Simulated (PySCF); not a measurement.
**C$_{3}$H$_{6}$OSi: density, localisation and related maps**

Input

```
{"job": {"kind": "nmr", "xc": "PBE0", "basis": "pcSseg-1"}, "charge": 0, "multiplicity": 1}
O      2.309707     0.389770     0.815770
C      1.194048     0.237603     0.394598
C      0.145869    -0.777139     0.819616
C     -0.980149    -0.388479    -0.160493
Si     0.044926     1.032585    -0.950318
H      0.509255    -1.797217     0.695270
H     -0.121604    -0.649523     1.868663
H     -1.894493    -0.092412     0.349472
H     -1.243919    -1.203512    -0.831347
H     -0.406277     2.395224    -0.685230
H      0.448062     0.855771    -2.341965
```

Run with:

```sh
OMP_NUM_THREADS=1 python probes_run.py task.json out
```

Geometry: GFN2-xTB.

Level of theory: PBE0/pcSseg-1, SCF density, gas phase, non-relativistic in PySCF.

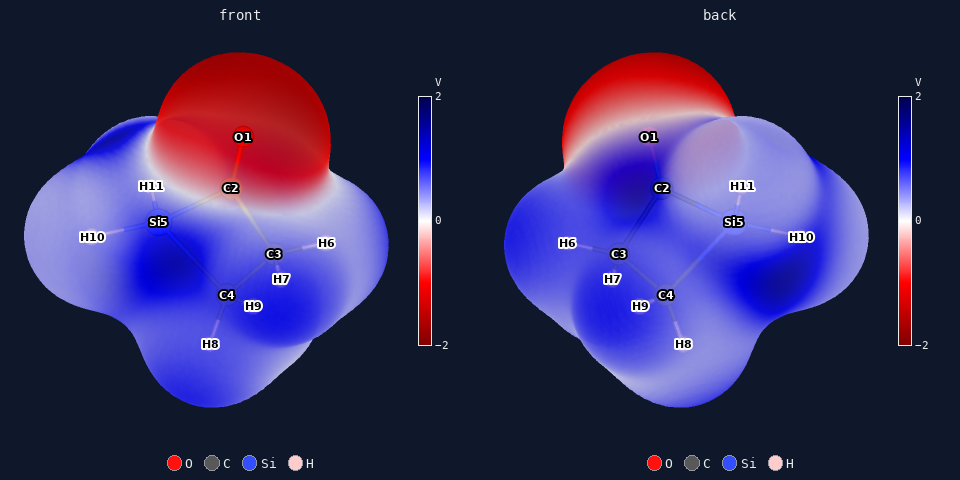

Figure 1. The electrostatic potential painted on the density surface at 0.002 e/bohr³, seen from the front and from behind; the colour scale runs from red (negative) to blue (positive).

> Which sites attract a positive test charge, and which a negative one?

A positive charge is drawn to the negative regions and a negative charge to the positive ones. The most negative region (about −1.6 V) lies over O1, the most positive (about +1.5 V) over Si5. O1 is a likely acceptor of a hydrogen bond.

> What dipole moment does the calculation give?

Its dipole moment is 2.80 D.

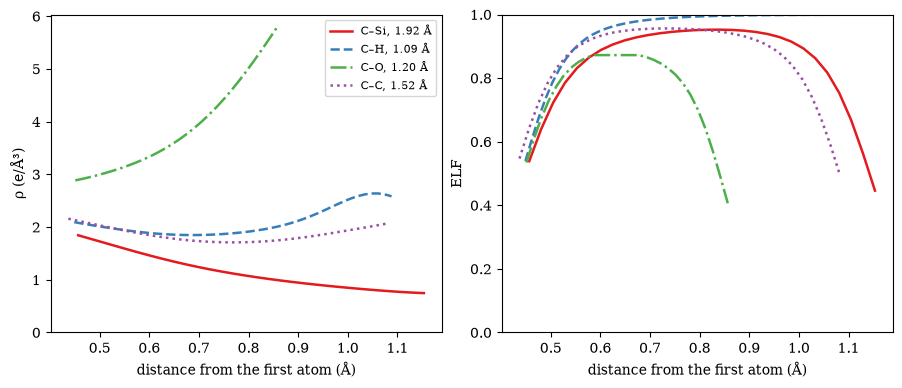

Figure 2. Total electron density and ELF along straight lines between neighbouring atoms. The curves leave out the atomic cores.

> What kind of bonding do the profiles show?

C–Si (1.92 Å): the density is about 0.88 e/Å³ at the midpoint; the ELF peaks at about 0.95 between the atoms: localised, covalent bonding.
C–H (1.09 Å): ρ is about 2 e/Å³ halfway; the ELF climbs to about 1 towards the hydrogen, as it does in any bond to H: an ordinary covalent bond to hydrogen.
C–O (1.20 Å): the density is about 3.3 e/Å³ at the midpoint; the ELF peaks at about 0.85 between the atoms: a multiple bond.
C–C (1.52 Å): ρ is about 1.7 e/Å³ halfway; the ELF peaks at about 0.95 between the atoms, as expected for localised, covalent bonding.

Cost: the PBE0/pcSseg-1 NMR shielding run behind this (11 atoms in its input) took 24 s (wall time) on one thread of Arm Neoverse N1, with a peak memory of 0.58 GiB. The host was shared with other jobs, which can slow a run.
